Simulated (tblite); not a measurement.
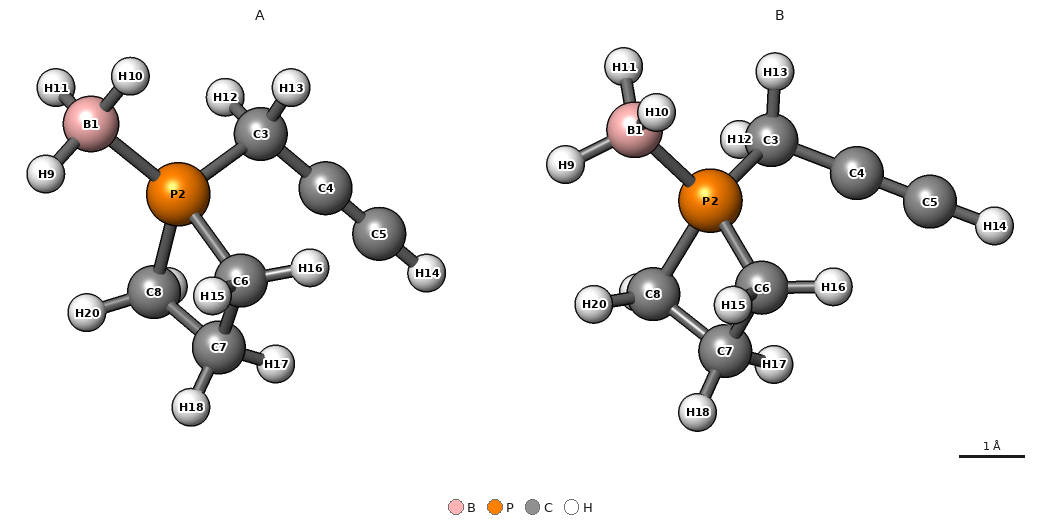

Two geometries of C$_{6}$H$_{12}$BP, drawn at one scale. One is the start of a relaxation, the other its converged end. A ball-and-stick model, seen at a tilt.

All numbers below come from GFN2-xTB geometry optimisation, gas phase (tblite 0.8.0). 

**Which of the two is the end point?**

Structure A is the relaxed one. The atom that moves furthest after the best rigid fit is an H atom (1.26 Å). By element the largest moves are H 1.26 Å, C 0.81 Å, B 0.37 Å, P 0.26 Å. Near-neighbour distances that change, for instance: C–P 1.783 → 1.861 Å, C–C 1.483 → 1.541 Å, B–P 1.868 → 1.920 Å, C–H 1.135 → 1.090 Å. Bond angles that change, for instance: C–P–C 119.3° → 104.5°, B–P–C 109.4° → 123.9°, C–P–C 117.4° → 104.5°. Groups turn about B–P by about 40°, C–P by about 40°. Over 135 geometry steps the energy falls by 24.8 kcal/mol.

The GFN2-xTB geometry optimisation behind this (20 atoms in its input) took 0.94 s of wall time on one thread of Arm Neoverse V2, with a peak memory of 0.18 GiB. The host was shared with other jobs.
